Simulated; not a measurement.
System: Tl$_{2}$PtS$_{3}$.

```yaml
crystal:
  lattice:
    - [3.71154, 0.00008, -0.00010]
    - [-1.85570, 3.21399, 0.00000]
    - [-0.00026, -0.00037, 11.02055]
  atoms:
    - { symbol: Tl, position: [0.33331, 0.66666, 0.33381] }
    - { symbol: Tl, position: [0.66665, 0.33330, 0.66619] }
    - { symbol: Pt, position: [0.00000, 0.00000, 0.00000] }
    - { symbol: S, position: [0.33331, 0.66665, 0.89640] }
    - { symbol: S, position: [0.66668, 0.33334, 0.10360] }
    - { symbol: S, position: [0.99997, 0.99997, 0.50000] }
```

Space group P-3m1 (the run itself found P1); a cell that goes back to a database of computed crystals (as listed there, or changed since), not necessarily the ambient phase; started from the Sn2GeTe3-164 prototype, which need not be the ambient phase; changed on purpose from its base cell (shaken).

All numbers below come from DFT, PBEsol, plane waves, PAW.

Q: What can the converged valence pseudo-density and electron localisation function tell about the bonding?

A: Pt–S (2.43 Å): ρ at the midpoint is about 0.62 e/Å³; the ELF peaks at about 0.90 in the valence shell of S, 0.8 Å from its nucleus, and is about 0.45 at the midpoint.
Tl–S (2.82 Å): ρ is about 0.27 e/Å³ halfway; the ELF peaks at about 0.85 in the valence shell of S, 0.8 Å from its nucleus, and drops to about 0.20 between the two atoms.

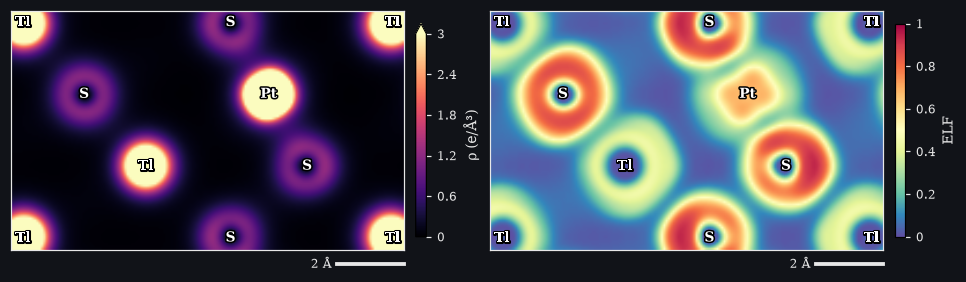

Computed valence pseudo-density and electron localisation function on the (110) plane of the conventional cell, in this order. 

The density is the valence pseudo-density of a PAW calculation; it isn't the true density close to the nuclei.

The PBEsol relaxation behind this (6 atoms in its input) took 55 s of wall time on 2 threads of Arm Neoverse V2, with a peak memory of 0.48 GiB. Launch command: `dft run input.yaml --threads 2 --pin off --max-ram 2211MiB --backend cpu --events-out ev --progress --plain --runs-dir out`. The host was shared, and the program was a development build.
